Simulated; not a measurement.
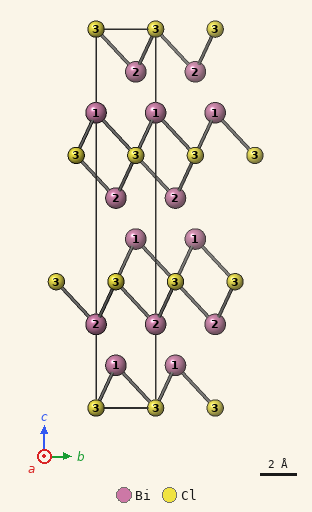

Starting structure of solid Bi2Cl (built on the cadmium chloride_166 type). Style: ball-and-stick. Shown: the conventional cell (3 times the calculation's cell), repeated 1 × 2 × 1 with one cell outlined, along the a axis. Lengths and directions refer to the drawn axes.

Level of theory: DFT PBE, scalar-relativistic, plane waves, PAW; settings changed.

Input
```yaml
crystal:
  lattice:
    - [1.9301785913, 1.1143891293, 7.0880876681]
    - [-1.9301785913, 1.1143891293, 7.0880876681]
    - [0.0, -2.2287782586, 7.0880876681]
  atoms:
    - { symbol: Bi, position: [0.7792671121, 0.7792671121, 0.7792671121] }
    - { symbol: Bi, position: [0.2207328879, 0.2207328879, 0.2207328879] }
    - { symbol: Cl, position: [0.0, 0.0, 0.0] }
basis:
  ecutwfc: 420
kpoints:
  mp_grid: { grid: [18, 18, 18] }
hamiltonian:
  xc: pbe
scf:
  occupations: { method: gaussian, width: 0.1 }
output:
  forces: true
  eigenvalues: true
  stress: true
relax:
  adjacent_minimum: "off"
  f_tol: 0.01
  max_steps: 80
  cell: { stress_tol: 0.05 }
```

Command:
```bash
dft run input.yaml --threads 1 --pin off --max-ram 2560MiB --backend cpu --events-out ev --progress --plain --runs-dir out
```

Predict the outcome.

The largest moves relative to the cell, 0.011 Å, are those of Bi1 and Bi2. Bi2 goes along −c. Cl stays in place. Cell: a = b 3.860 → 3.884 Å (+0.6 %), c 21.264 → 21.153 Å (−0.5 %). Volume +0.7 %. Near-neighbour distances that change, for instance: Bi1–Cl3 3.271 → 3.279 Å. The space group stays R-3m (No. 166). Over 3 accepted moves (4 points after the start) the energy falls by 0.7 meV per atom. Largest force component: 0.096 eV/Å at the start, 0.0049 eV/Å at the end. The pressure goes from 0.02 to 0.02 GPa. The SCF was repeated once at an unchanged geometry on a basis and grid sized afresh for the cell, which shifted the energy by less than 0.05 meV per atom at most. Cost: 2.5 min on 1 thread of Intel(R) Xeon(R) 6975P-C (Granite Rapids), on a shared host, peak memory 1.1 GiB.

Final geometry:

```xyz
3
Lattice="1.9420 1.1212 7.0511 -1.9420 1.1212 7.0511 0.0000 -2.2424 7.0511" Properties=species:S:1:pos:R:3 pbc="T T T"
Bi    0.0000    0.0000   16.4951
Bi    0.0000    0.0000    4.6582
Cl    0.0000    0.0000    0.0000
```
